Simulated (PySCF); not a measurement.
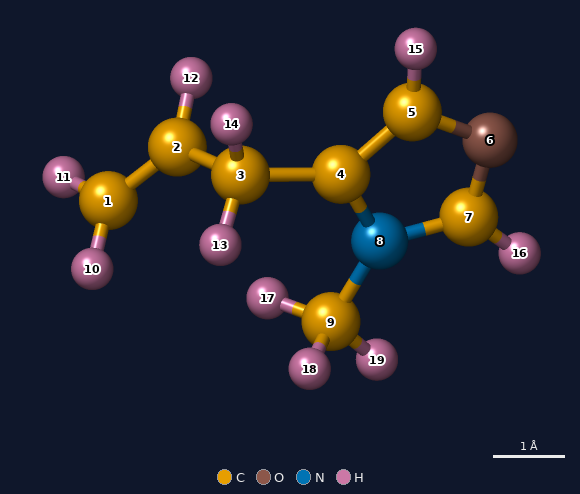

This is the input geometry for a relaxation of C7H10NO (charge +1). The picture is a ball-and-stick view, seen at a tilt.

The start comes from GFN2-xTB.

Theory: PySCF 2.14.0, density-fitted response routines, PBE0-D3(BJ)/def2-SVP geometry optimisation, gas phase.

```xyz
19

C     2.4888    0.9669   -0.4636
C     1.8897    0.0295    0.2446
C     0.7634    0.2998    1.2175
C    -0.4363   -0.4876    0.8472
C    -0.9822   -1.6142    1.3904
O    -2.0427   -1.9849    0.6534
C    -2.1630   -1.1323   -0.3178
N    -1.2212   -0.2067   -0.2545
C    -1.0327    0.8975   -1.1522
H     2.2114    2.0066   -0.3970
H     3.3081    0.7362   -1.1213
H     2.1986   -1.0040    0.1807
H     0.5323    1.3666    1.2257
H     1.0779    0.0036    2.2197
H    -0.7176   -2.2008    2.2484
H    -2.9444   -1.2192   -1.0514
H    -0.0180    0.8734   -1.5534
H    -1.1699    1.8389   -0.6182
H    -1.7519    0.8401   -1.9657
```

**Where does the relaxation end?**

After 6 geometry steps the energy has fallen by 1.77 kcal/mol. H10 moves most after the best rigid fit: 0.17 Å. By element the largest moves are H 0.17 Å, C 0.10 Å, O 0.09 Å, N 0.03 Å. Near-neighbour distances that change, for instance: N8–C9 1.436 → 1.457 Å, C4–N8 1.382 → 1.400 Å, C1–H10 1.078 → 1.095 Å, C1–H11 1.076 → 1.093 Å. Bond angles that change, for instance: C2–C3–C4 110.3° → 112.8°, H13–C3–H14 108.6° → 106.3°.

History of the run:

```
step  E − E(0), kcal/mol
   0                0.00
   1               -1.67
   2               -1.71
   3               -1.75
   4               -1.76
   5               -1.77
   6               -1.77
```

Final geometry:

```xyz
19

C     2.5510    1.0363   -0.4244
C     1.9147    0.0513    0.2095
C     0.7951    0.2606    1.1960
C    -0.4328   -0.5070    0.8486
C    -1.0081   -1.5925    1.4259
O    -2.1026   -1.9470    0.7014
C    -2.2087   -1.1175   -0.2937
N    -1.2376   -0.2312   -0.2637
C    -1.0464    0.8633   -1.2058
H     2.2868    2.0888   -0.2750
H     3.3834    0.8262   -1.1005
H     2.2227   -0.9890    0.0513
H     0.5530    1.3321    1.2899
H     1.1084   -0.0754    2.1978
H    -0.7734   -2.1903    2.3027
H    -3.0192   -1.2032   -1.0172
H    -0.0262    0.8135   -1.6069
H    -1.1926    1.8197   -0.6863
H    -1.7773    0.7704   -2.0170
```

After the run, drawn alike:

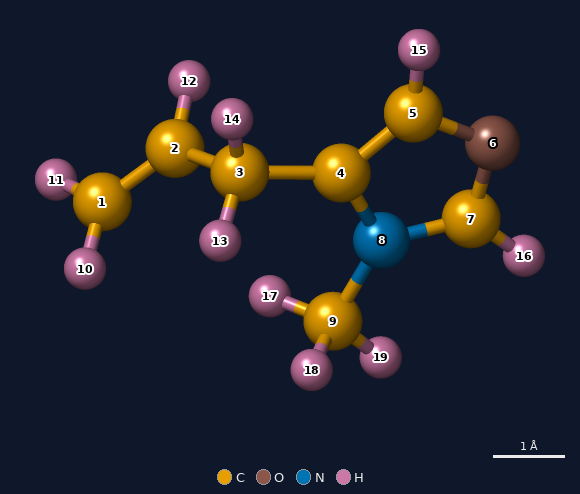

Timing: the PBE0-D3(BJ)/def2-SVP geometry optimisation behind this (19 atoms in its input) took 1.7 min (wall time) on one thread of Arm Neoverse V1, with a peak memory of 0.79 GiB. The host was shared with other jobs.
